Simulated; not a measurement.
**Zr(0001) with 2 thermally displaced layers, 2x2: scattering by thermal displacements**

How much do lattice vibrations at 80 K scatter the electrons of Zr? Layers with random displacements are laid between perfect leads, and the resistance is followed against their length. The measured value for the pure metal at this temperature is 6.64 µΩ cm (CRC Handbook of Chemistry and Physics, 84th ed., 2003, Electrical Resistivity of Pure Metals).

Calculated with an electronic-structure code; plane-wave DFT, PBE, PAW files; ballistic transport by layer matching (Landauer), zero bias; PAW set soft_1.

## 1. Starting point

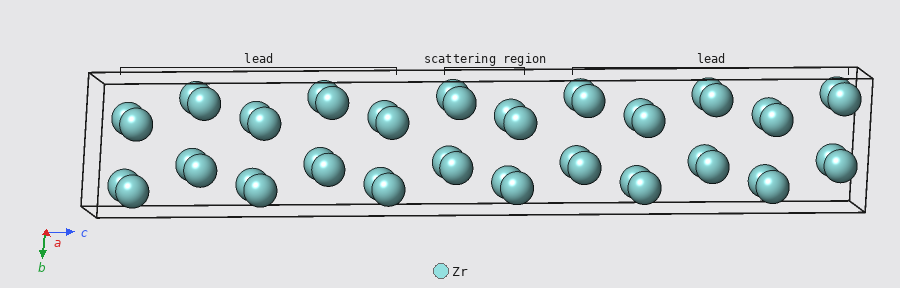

The starting structure, seen from the side, with the c axis across the page (zirconium light teal).

The cell holds 48 atoms: 48 Zr. Cell: a = 6.464 Å, b = 6.464 Å, c = 30.882 Å, α = 90.0°, β = 90.0°, γ = 120.0°. It derives from Zr. Regions: lead, 40 atoms (40 Zr); scattering region, 8 atoms (8 Zr). The structure is stacked along c, and the current runs across the ab planes.

## 2. With 2 displaced layers

Each atom of 2 layers is moved at random, by amounts drawn from a normal law 0.0447 Å wide in each direction from the Debye model (291 K) at 80 K. The layers about the cell's end stay perfect and serve as the lead. Disorder leaves little or no symmetry, which makes such runs dear. Energies from -0.05 to 0.05 eV in steps of 0.05 eV are too few for the program's thermal sum, so it prints no conductance; for a metal the transmission near the Fermi level serves, at a fraction of the cost.

input.yaml reads:

```yaml
crystal:
  lattice:
    - [6.464, 0.0, 0.0]
    - [-3.232, 5.5979882101, 0.0]
    - [0.0, 0.0, 30.882]
  atoms:
    - { symbol: Zr, position: [0.1666666667, 0.3333333333, 0.0416666667] }
    - { symbol: Zr, position: [0.1666666667, 0.8333333333, 0.0416666667] }
    - { symbol: Zr, position: [0.6666666667, 0.3333333333, 0.0416666667] }
    - { symbol: Zr, position: [0.6666666667, 0.8333333333, 0.0416666667] }
    - { symbol: Zr, position: [0.3333333333, 0.1666666667, 0.125] }
    - { symbol: Zr, position: [0.3333333333, 0.6666666667, 0.125] }
    - { symbol: Zr, position: [0.8333333333, 0.1666666667, 0.125] }
    - { symbol: Zr, position: [0.8333333333, 0.6666666667, 0.125] }
    - { symbol: Zr, position: [0.1666666667, 0.3333333333, 0.2083333333] }
    - { symbol: Zr, position: [0.1666666667, 0.8333333333, 0.2083333333] }
    - { symbol: Zr, position: [0.6666666667, 0.3333333333, 0.2083333333] }
    - { symbol: Zr, position: [0.6666666667, 0.8333333333, 0.2083333333] }
    - { symbol: Zr, position: [0.3333333333, 0.1666666667, 0.2916666667] }
    - { symbol: Zr, position: [0.3333333333, 0.6666666667, 0.2916666667] }
    - { symbol: Zr, position: [0.8333333333, 0.1666666667, 0.2916666667] }
    - { symbol: Zr, position: [0.8333333333, 0.6666666667, 0.2916666667] }
    - { symbol: Zr, position: [0.1666666667, 0.3333333333, 0.375] }
    - { symbol: Zr, position: [0.1666666667, 0.8333333333, 0.375] }
    - { symbol: Zr, position: [0.6666666667, 0.3333333333, 0.375] }
    - { symbol: Zr, position: [0.6666666667, 0.8333333333, 0.375] }
    - { symbol: Zr, position: [0.3336755928, 0.1656110787, 0.4592609507] }
    - { symbol: Zr, position: [0.3319191012, 0.6623863842, 0.4588570841] }
    - { symbol: Zr, position: [0.8461408564, 0.1742343459, 0.4573140112] }
    - { symbol: Zr, position: [0.822086467, 0.6616863731, 0.4583931918] }
    - { symbol: Zr, position: [0.1497033175, 0.3315850719, 0.5398620325] }
    - { symbol: Zr, position: [0.1594249159, 0.8289844154, 0.5412085231] }
    - { symbol: Zr, position: [0.6736802684, 0.3416635682, 0.5414804912] }
    - { symbol: Zr, position: [0.673464968, 0.828018075, 0.5421758099] }
    - { symbol: Zr, position: [0.3333333333, 0.1666666667, 0.625] }
    - { symbol: Zr, position: [0.3333333333, 0.6666666667, 0.625] }
    - { symbol: Zr, position: [0.8333333333, 0.1666666667, 0.625] }
    - { symbol: Zr, position: [0.8333333333, 0.6666666667, 0.625] }
    - { symbol: Zr, position: [0.1666666667, 0.3333333333, 0.7083333333] }
    - { symbol: Zr, position: [0.1666666667, 0.8333333333, 0.7083333333] }
    - { symbol: Zr, position: [0.6666666667, 0.3333333333, 0.7083333333] }
    - { symbol: Zr, position: [0.6666666667, 0.8333333333, 0.7083333333] }
    - { symbol: Zr, position: [0.3333333333, 0.1666666667, 0.7916666667] }
    - { symbol: Zr, position: [0.3333333333, 0.6666666667, 0.7916666667] }
    - { symbol: Zr, position: [0.8333333333, 0.1666666667, 0.7916666667] }
    - { symbol: Zr, position: [0.8333333333, 0.6666666667, 0.7916666667] }
    - { symbol: Zr, position: [0.1666666667, 0.3333333333, 0.875] }
    - { symbol: Zr, position: [0.1666666667, 0.8333333333, 0.875] }
    - { symbol: Zr, position: [0.6666666667, 0.3333333333, 0.875] }
    - { symbol: Zr, position: [0.6666666667, 0.8333333333, 0.875] }
    - { symbol: Zr, position: [0.3333333333, 0.1666666667, 0.9583333333] }
    - { symbol: Zr, position: [0.3333333333, 0.6666666667, 0.9583333333] }
    - { symbol: Zr, position: [0.8333333333, 0.1666666667, 0.9583333333] }
    - { symbol: Zr, position: [0.8333333333, 0.6666666667, 0.9583333333] }
kpoints:
  mp_grid: { grid: [4, 4, 1] }
hamiltonian:
  xc: pbe
  pseudopotentials: { kind: paw, paw: { folder: soft_1 } }
scf:
  occupations: { method: fermi_dirac, width: 0.1 }
output:
  transmission: { leads: [[0, 8]], kmesh: [8, 8], e_range: [-0.05, 0.05], de: 0.05 }
  write_potential: true
  write_density: true
  volumetric_format: npy
  elf: true
```

The run is started by

```
dft run input.yaml --threads 4 --pin off --max-ram 15360MiB --backend cpu --events-out ev --progress --plain --runs-dir out
```

Numbers of over 12 decimals in the logs are rounded to 6 here.

The log of the run:

```text
Engine: dft, x86_64-unknown-linux-gnu
Pseudopotentials: kind: paw
Pseudopotential: Zr, paw, valence charge 12, recommended cutoff 420 eV (normal), soft_1/Zr.paw
Functional definition: PBE
  parameter kappa = 0.804
  parameter beta = 0.066725
  exchange = pbe_x(kappa = kappa, mu = beta*pi^2/3)
  correlation = pbe_c(beta = beta)
Crystal: 48 atoms, lattice volume = 1117.477 Å³
Basis set: ecut = 420 eV, 21835 PW (Γ)
Bands: 346, of which v1, the nominal top of the filled ones, is band 288 counted from 1 (287 counted from 0)
Symmetry: 1 space group operations
Space group: P1 (ITA 1), of the structure as read, at distance tolerance 1.0e-4 Å
k-points: 10 of 16 (time reversal used)
Non-local potential: Zr, projectors of the file, l = 0: 3, l = 1: 2, l = 2: 2, l = 3: 1
PAW form: soft (Blöchl's): semilocal exchange-correlation on the pseudo side does not see the compensation charge
PAW one-centre angular grid: Zr, 590 points (default); XC on 64 Gauss nodes
Initial density: superposition of atomic densities (chi_scale 0.1, normalization cell)
Initial wavefunctions: pseudopotential atomic-orbital guess
Functional: x = pbe(κ = 0.804, μ = 0.219515), c = pbe(β = 0.066725)
SCF iter   1: F=—  HF=-200830.021599 eV  |F-HF|=—  |Δ(HF+E_count)|=         —  Δρ=2.88e-2  dr2=1.25e1  ethr=3.10e-3  ⟨swp⟩=5.6  Hψ=13126  notcnv=0
preconditioner: auto → Kerker (q_TF=auto, 2.443 Å⁻¹)  [metal: Δε(μ)=0.072 eV  Ē_g=2.595 eV  σ=0.100 eV  W_gap=0.17  n_scr=294 (ndim 8)  ℏωp=15.4 eV  f_vac=0.000  D(μ)=44.51/eV (n_scr^D=368)]
SCF iter   2: F=—  HF=-200827.200314 eV  |F-HF|=—  |Δ(HF+E_count)|=    2.82e0  Δρ=1.75e-2  dr2=4.29e0  ethr=2.16e-3  ⟨swp⟩=2.1  Hψ=4294  notcnv=0
SCF iter   3: F=—  HF=-200825.958448 eV  |F-HF|=—  |Δ(HF+E_count)|=    1.24e0  Δρ=2.52e-3  dr2=1.00e-1  ethr=7.45e-4  ⟨swp⟩=2.9  Hψ=6816  notcnv=0
SCF iter   4: F=—  HF=-200825.957885 eV  |F-HF|=—  |Δ(HF+E_count)|=   5.63e-4  Δρ=8.00e-4  dr2=2.13e-2  ethr=1.74e-5  ⟨swp⟩=2.0  Hψ=4308  notcnv=0
SCF iter   5: F=—  HF=-200825.956640 eV  |F-HF|=—  |Δ(HF+E_count)|=   1.24e-3  Δρ=2.37e-4  dr2=8.84e-4  ethr=3.69e-6  ⟨swp⟩=2.0  Hψ=4552  notcnv=0
SCF iter   6: F=—  HF=-200825.956618 eV  |F-HF|=—  |Δ(HF+E_count)|=   2.25e-5  Δρ=6.54e-5  dr2=2.57e-4  ethr=1.53e-7  ⟨swp⟩=2.6  Hψ=6911  notcnv=0
SCF iter   7: F=—  HF=-200825.956599 eV  |F-HF|=—  |Δ(HF+E_count)|=   1.89e-5  Δρ=2.01e-5  dr2=5.59e-6  ethr=4.45e-8  ⟨swp⟩=1.9  Hψ=3950  notcnv=0
SCF iter   8: F=—  HF=-200825.956728 eV  |F-HF|=—  |Δ(HF+E_count)|=   1.29e-4  Δρ=6.23e-6  dr2=1.02e-6  ethr=9.70e-10  ⟨swp⟩=2.2  Hψ=4785  notcnv=0
SCF iter   9: F=—  HF=-200825.956728 eV  |F-HF|=—  |Δ(HF+E_count)|=  7.28e-10  Δρ=2.14e-6  dr2=1.68e-7  ethr=1.76e-10  ⟨swp⟩=2.0  Hψ=4312  notcnv=0
SCF iter  10: F=-200825.956728 eV  HF=-200825.956728 eV  |F-HF|=1.24e-8  |Δ(HF+E_count)|=   5.36e-9  Δρ=6.29e-7  dr2=1.53e-8  ethr=1.74e-11  ⟨swp⟩=7.5  Hψ=7641  notcnv=0
SCF 1 converged in 10 iterations: F = -200825.956728 eV  dr2 = 1.53e-8
  greatest PAW one-centre occupation: 0.997 electrons in one spin orbital (limit 2), on the Zr atom at site 24 (counted from 0), in its partial waves of l = 0
transmission: 168 of 1666 steps passed
transmission: 342 of 1666 steps passed
[...]
transmission: 1666 of 1666 steps passed
SCF converged after 10 iterations
Free energy (F): -200825.956728 eV
Harris-Foulkes:  -200825.956728 eV  (|F-HF|=1.24e-8)
Internal energy: -200824.216318 eV  (E = F + TS)
E sigma→0 (E₀):  -200825.086523 eV
Entropy (-TS):   -1.740409 eV (-36.259 meV/atom)
Fermi energy:    13.961215 eV
--- Per-component energies (eV) ---
  E_band       = -4664.229747
  E_kinetic    = 15151.661931
  E_local      = -29012.814028  (includes V_loc(G=0)·N_el)
  E_nonlocal   = 3603.685492
  E_hartree    = 9440.171473
  E_xc         = -7417.206713
  E_vxc        = -8763.800046  (∫ρ·V_xc dr)
  E_paw        = -142266.375884  (= ΣΔE_a)
  E_vpaw       = -4523.303163  (= ΣTr[D̂ρ^β])
  E_aug_tail   = -0.001205  (compensation charges beyond the density's cutoff)
  E_ewald      = -50323.337384
  E_smearing   = -1.740409  (= −TS)
  E_closure    = 0.000000  (closes the sum)
  Σ components = -200825.956728   (vs F -200825.956728, Δ=0.00e0)
--- Band table (eV; the first three rows and the last of 10) ---
  k-point 0: bands = [... 284 lower, 14.5156, 14.6335, 14.6368, 14.6402, 14.6424, 14.6930, 14.6949, 14.6999, ... 54 higher]
  k-point 1: bands = [... 284 lower, 14.1370, 14.1466, 14.1683, 14.1773, 14.1856, 14.1955, 14.1984, 14.3151, ... 54 higher]
  k-point 2: bands = [... 284 lower, 13.6058, 13.6105, 13.6388, 13.6444, 13.8886, 13.8939, 13.9082, 13.9122, ... 54 higher]
  k-point 9: bands = [... 284 lower, 13.6067, 13.6147, 13.6305, 13.6381, 13.8948, 13.9038, 13.9095, 13.9158, ... 54 higher]
--- Transmission ---
  basis      : 313 plane waves across, 49 finite elements along
  points     : 34, standing for a mesh of 8 x 8
  energies   : 3 from -0.050000 to 0.050000 eV about the Fermi level, 0.050000 eV apart; the leads are filled to 0.000000 eV, and channels, transmission and decay are at 0.000000 eV
  crystal 0  : Zr8, at the sites [0, 8], period 5.1470 Å, over 25.74 Å; its Hamiltonian steps by up to 3.7 meV
    offset         : up to 0.0000 Å between an atom of the period and one for which it stands
    channels       : 2.625000e0 a spin
    conductance    : none, the energies end too early or step too widely for 300 K: set another output.transmission.e_range or a lower de, or, where they end at an eighth of basis.ecutwfc, a higher one
    slowest decay  : 0.0513 /Å at (0.0000, 0.0000)
  junction   : crystal 0 to crystal 0, 0.70 to 26.43 Å
    transmission   : 2.549892e0 a spin
    conductance    : none, the energies end too early or step too widely for 300 K: set another output.transmission.e_range or a lower de, or, where they end at an eighth of basis.ecutwfc, a higher one
```

It took 4.9 min on 4 threads of Intel Xeon 6975P-C (Granite Rapids), shared host; peak memory 7.4 GiB; 17 min of CPU time.

Reading the cycles: dr2 is the Hartree energy of the density residual (eV), the measure of convergence; HF is the Harris–Foulkes estimate of the energy, which meets the free energy F at convergence.

This step gave:

- free energy: -200825.9567 eV
- energy at zero smearing: -200825.0865 eV
- Fermi energy: 13.96 eV
- cell area: 36.19 Å²
- transmission per spin nearest the Fermi level: 2.550
- open channels per spin nearest the Fermi level: 2.625
- step of the lead's potential: 3.7 meV

Per spin. Transmission, zone mean against energy, zero at the Fermi level:

| energy (eV) | transmission, zone mean |
| --- | --- |
| -0.0500 | 2.75 |
| 0.0000 | 2.55 |
| 0.0500 | 2.68 |

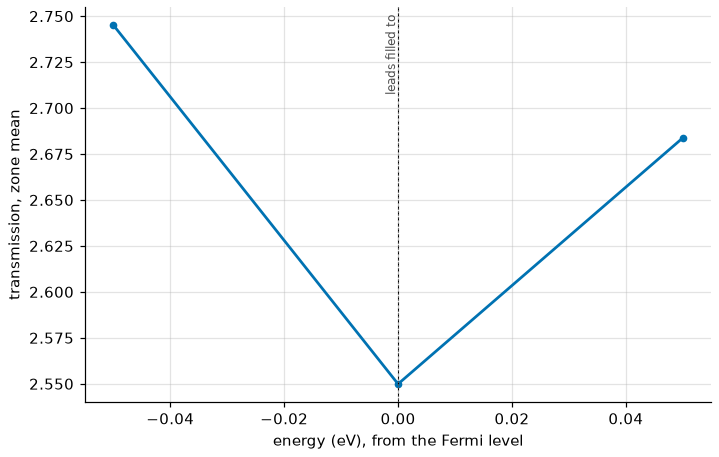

Transmission, zone mean against energy.

Per spin. Table of open channels, zone mean, lead by energy, zero at the Fermi level:

| energy (eV) | open channels, zone mean, lead |
| --- | --- |
| -0.0500 | 2.81 |
| 0.0000 | 2.62 |
| 0.0500 | 2.84 |

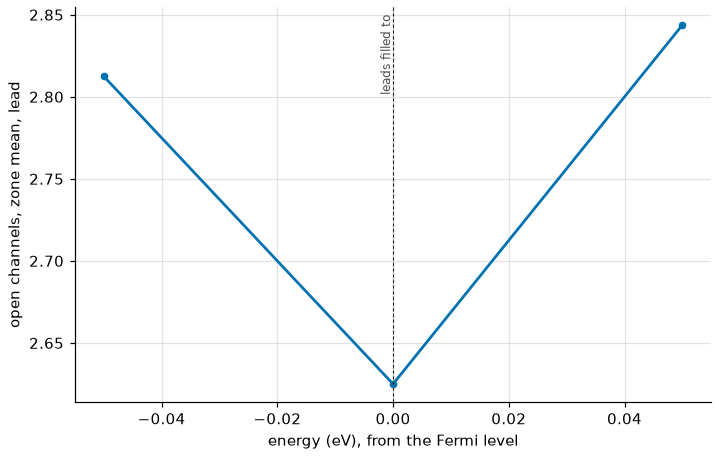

Open channels, zone mean, lead, plotted against energy.

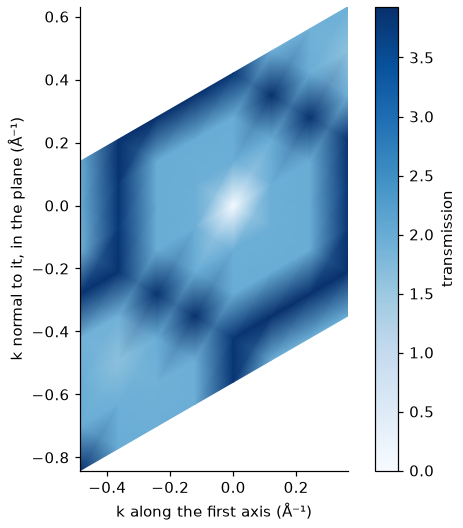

Transmission over k1 and k2. At 0.0000 eV from the Fermi level.

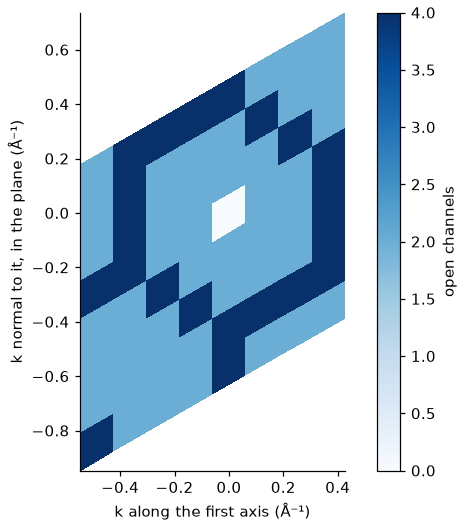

Open channels over k1 and k2. At 0.0000 eV from the Fermi level.

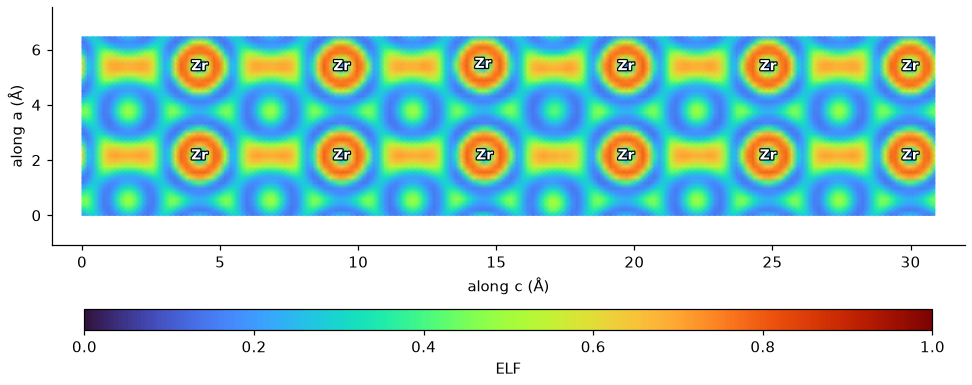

ELF in the ca plane at fractional y = 0.166, with atoms of Zr within 0.2 Å of it. It is the smooth field of the valence electrons, not physical close to the nuclei.

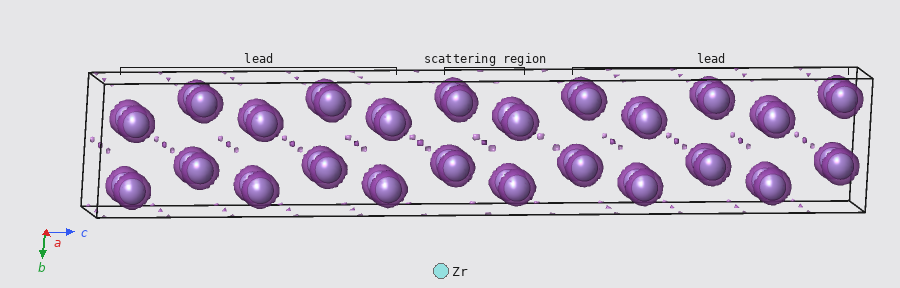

Surface of ELF = 0.72.

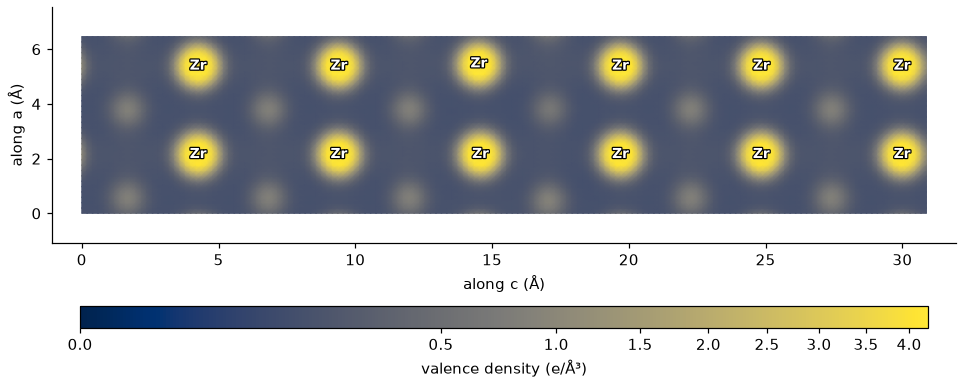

Valence density in the ca plane at fractional y = 0.166, with atoms of Zr within 0.2 Å of it. It is the smooth field of the valence electrons, not physical close to the nuclei. The colour scale is stretched toward low values.

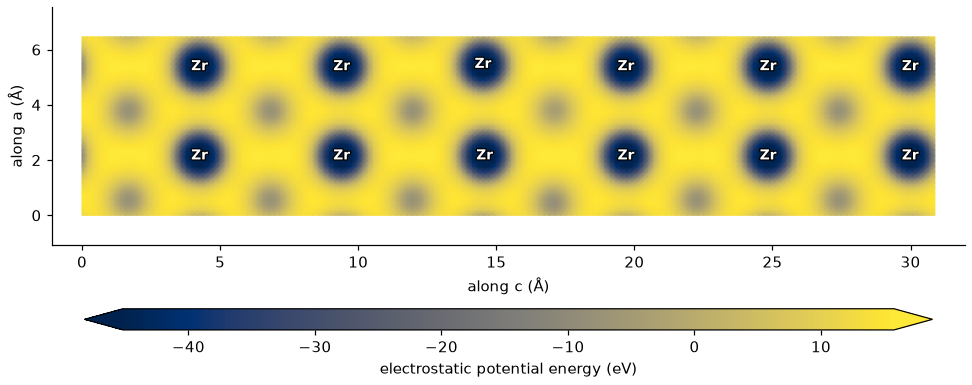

Electrostatic potential energy in the ca plane at fractional y = 0.166, with atoms of Zr within 0.2 Å of it. With pseudopotentials it is smooth inside the atoms' cores, unlike the true potential.

Over the solved energies the transmission per spin lies between 2.55 and 2.75, out of 2.76 channels of the lead on average (up to 2.84).

(Continued in part 2 of 3.)

[Logs are printed without paths, hosts, clocks, repeated set-up lines and the standing remarks that a program may print on its own settings, such as how far it seeks lower states.]

[Hosts, paths, dates, database ids (printed as entryN), source tags and the programs' standing remarks are cut or masked in the printed files.]
